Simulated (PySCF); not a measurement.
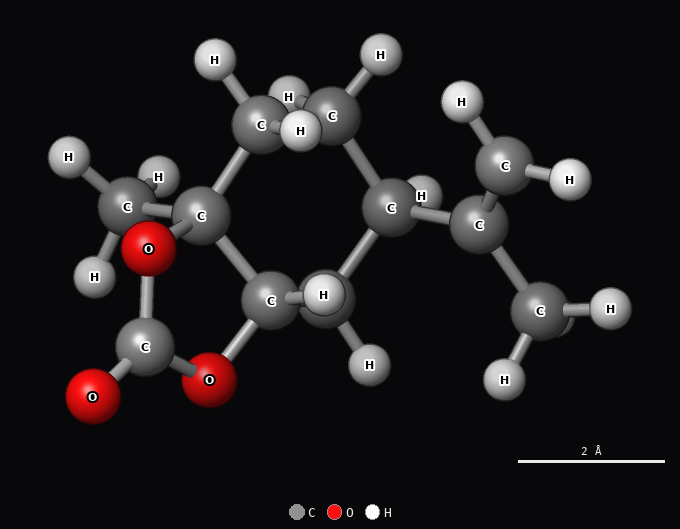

The input geometry (ball-and-stick view, seen on its broad side). Bond lengths as drawn: C–C 1.34 to 1.55 Å, C–H 1.09 to 1.11 Å and C–O 1.19 to 1.44 Å.

## C11H16O3: NMR shielding calculation

C11H16O3, computed with GIAO KT2/pcSseg-1 NMR shielding, non-relativistic, gas phase (PySCF 2.14.0).

The geometry comes from this level: PBE0-D3(BJ)/def2-SVP. Figures and captions count atoms from 1; the log counts them from 0 in places.

## The input
```
{"job": {"kind": "nmr", "xc": "KT2", "basis": "pcSseg-1", "pop": false}, "charge": 0, "multiplicity": 1}
C     -2.956832    -1.268960     0.865164
C     -2.733020    -0.291062    -0.021190
C     -3.561420     0.962935     0.005089
C     -1.694068    -0.374403    -1.128482
C     -0.885268    -1.688694    -1.159763
C      0.265250    -1.808454    -0.141703
C      1.108396    -0.555023    -0.239562
C      1.928145    -0.488146    -1.522074
O      2.028245    -0.336905     0.845778
C      2.131922     1.003061     1.022568
O      2.972034     1.542918     1.662784
O      1.131849     1.639643     0.359948
C      0.197124     0.633040    -0.000946
C     -0.760737     0.866763    -1.131642
H     -2.379045    -2.194574     0.885503
H     -3.747953    -1.172772     1.613421
H     -4.437377     0.846594     0.657317
H     -3.914982     1.229577    -1.004916
H     -2.985967     1.826119     0.378137
H     -2.272957    -0.335496    -2.069314
H     -0.464793    -1.796410    -2.171941
H     -1.572964    -2.539045    -1.043153
H     -0.114833    -1.895544     0.887060
H      0.860765    -2.710692    -0.350547
H      2.379758     0.506493    -1.650589
H      2.739030    -1.227117    -1.453247
H      1.333957    -0.712204    -2.416983
H     -0.401101     0.413592     0.903857
H     -1.331003     1.794833    -0.992252
H     -0.232924     0.954653    -2.092780
```

The first line tells a small driver script what to run in PySCF; the rest is the geometry in Å.

## Log
```
coarse grid: 25128 points
cycle   1  E = -664.8378164380  dE =  2.050e+00  |g| = 1.281e+00  |ddm| = 5.109e+00
cycle   2  E = -663.8635645598  dE =  9.743e-01  |g| = 2.521e+00  |ddm| = 3.027e+00
cycle   3  E = -665.0810266181  dE = -1.217e+00  |g| = 6.290e-01  |ddm| = 2.339e+00
cycle   4  E = -665.1616122848  dE = -8.059e-02  |g| = 1.539e-01  |ddm| = 5.931e-01
cycle   5  E = -665.1649544392  dE = -3.342e-03  |g| = 6.263e-02  |ddm| = 1.293e-01
cycle   6  E = -665.1657714614  dE = -8.170e-04  |g| = 1.731e-02  |ddm| = 6.389e-02
cycle   7  E = -665.1658282626  dE = -5.680e-05  |g| = 6.464e-03  |ddm| = 2.197e-02
cycle   8  E = -665.1658369428  dE = -8.680e-06  |g| = 2.001e-03  |ddm| = 7.812e-03
final grid: 242864 points
cycle   9  E = -665.2898308936  dE = -6.154e-04  |g| = 2.087e-02  |ddm| = 1.234e-01
cycle  10  E = -665.2896591081  dE =  1.718e-04  |g| = 3.289e-02  |ddm| = 5.481e-02
cycle  11  E = -665.2899138908  dE = -2.548e-04  |g| = 9.357e-03  |ddm| = 4.079e-02
cycle  12  E = -665.2899334147  dE = -1.952e-05  |g| = 1.705e-03  |ddm| = 8.867e-03
cycle  13  E = -665.2899339712  dE = -5.565e-07  |g| = 7.222e-04  |ddm| = 2.040e-03
cycle  14  E = -665.2899340650  dE = -9.376e-08  |g| = 2.576e-04  |ddm| = 8.034e-04
cycle  15  E = -665.2899340775  dE = -1.249e-08  |g| = 8.739e-05  |ddm| = 2.892e-04
cycle  16  E = -665.2899340792  dE = -1.686e-09  |g| = 2.560e-05  |ddm| = 1.002e-04
cycle  17  E = -665.2899340793  dE = -1.342e-10  |g| = 7.853e-06  |ddm| = 2.766e-05
```

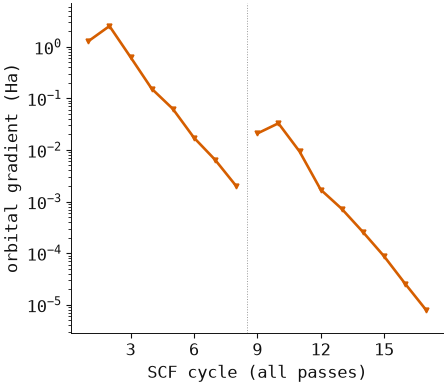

Convergence of the self-consistent field: orbital gradient against the SCF cycle. The dotted line marks the change from a coarse to the final integration grid. The first 8 cycles use a coarse grid, the final grid takes over at cycle 9, and the field converges after 17 cycles in all.

```
converged SCF energy = -665.2899340793

GIAO shielding tensors (ppm)
atom      isotropic    diamagn.    paramagn.     s11        s22        s33       span
  0 C       72.112     254.945    -182.832    -22.543     89.199    149.681    172.224
  1 C       38.608     261.206    -222.599    -67.870     33.675    150.018    217.888
  2 C      158.237     246.590     -88.353    140.648    151.534    182.530     41.882
  3 C      138.862     253.092    -114.231    125.799    137.850    152.936     27.137
  4 C      154.231     252.448     -98.218    144.099    152.599    165.994     21.894
  5 C      148.856     249.400    -100.544    139.050    140.862    166.657     27.607
  6 C      100.530     256.235    -155.706     73.230     86.931    141.428     68.199
  7 C      167.677     249.580     -81.903    155.268    163.905    183.857     28.589
  8 O      115.065     403.920    -288.855     12.916    152.399    179.880    166.963
  9 C       34.420     251.848    -217.428    -49.019     35.742    116.536    165.555
 10 O       44.077     397.618    -353.541   -111.284    -49.843    293.357    404.641
 11 O      156.527     402.245    -245.717     38.084    180.876    250.623    212.538
 12 C      103.627     252.197    -148.570     75.721     96.671    138.490     62.769
 13 C      154.110     252.201     -98.091    146.256    149.325    166.749     20.493
 14 H       26.039      33.882      -7.843     22.908     24.350     30.859      7.952
 15 H       25.930      29.447      -3.517     23.292     24.593     29.906      6.614
 16 H       29.295      26.602       2.692     25.204     27.743     34.936      9.732
 17 H       29.686      27.077       2.609     25.601     28.218     35.238      9.637
 18 H       28.951      30.698      -1.747     24.180     29.333     33.341      9.160
 19 H       28.773      32.153      -3.381     24.859     27.007     34.452      9.593
 20 H       29.498      32.804      -3.306     25.465     28.216     34.813      9.348
 21 H       28.992      31.747      -2.756     24.992     27.116     34.867      9.875
 22 H       29.088      33.961      -4.873     25.123     28.805     33.336      8.213
 23 H       29.560      31.541      -1.981     25.033     27.720     35.929     10.896
 24 H       29.882      31.259      -1.377     25.499     28.942     35.206      9.706
 25 H       30.227      29.667       0.560     26.593     27.234     36.854     10.261
 26 H       29.861      32.490      -2.629     25.045     29.732     34.806      9.761
 27 H       27.431      36.033      -8.602     23.321     26.588     32.384      9.063
 28 H       28.901      33.526      -4.625     23.655     28.548     34.502     10.847
 29 H       29.581      34.161      -4.580     25.577     29.742     33.423      7.846
```

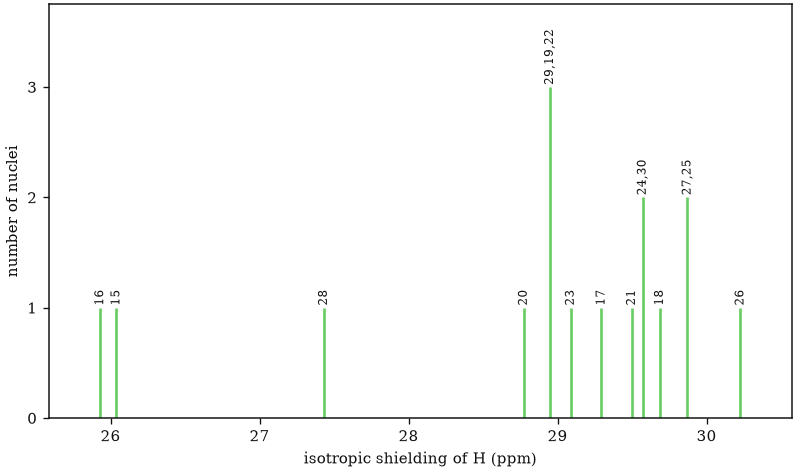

Isotropic shieldings of the hydrogen nuclei in this fixed geometry, labelled by atom number; shielding grows to the right, so chemical shift grows to the left. The least shielded is H16 (25.9 ppm), the most shielded H26 (30.2 ppm).

## Key numbers

```tsv
quantity	value
outcome	converged
total energy	−665.289934 hartree
HOMO	−6.39 eV
LUMO	−1.10 eV
dipole moment	5.94 D
isotropic shielding, C	34.4 to 167.7 ppm
isotropic shielding, O	44.1 to 156.5 ppm
isotropic shielding, H	25.9 to 30.2 ppm
hardware	8 threads of Intel Xeon @ 2.50GHz (Skylake/Cascade Lake), 192 GiB of memory available, shared host
wall time	1.8 min (CPU time 7.7 min)
peak memory	5.4 GiB
```
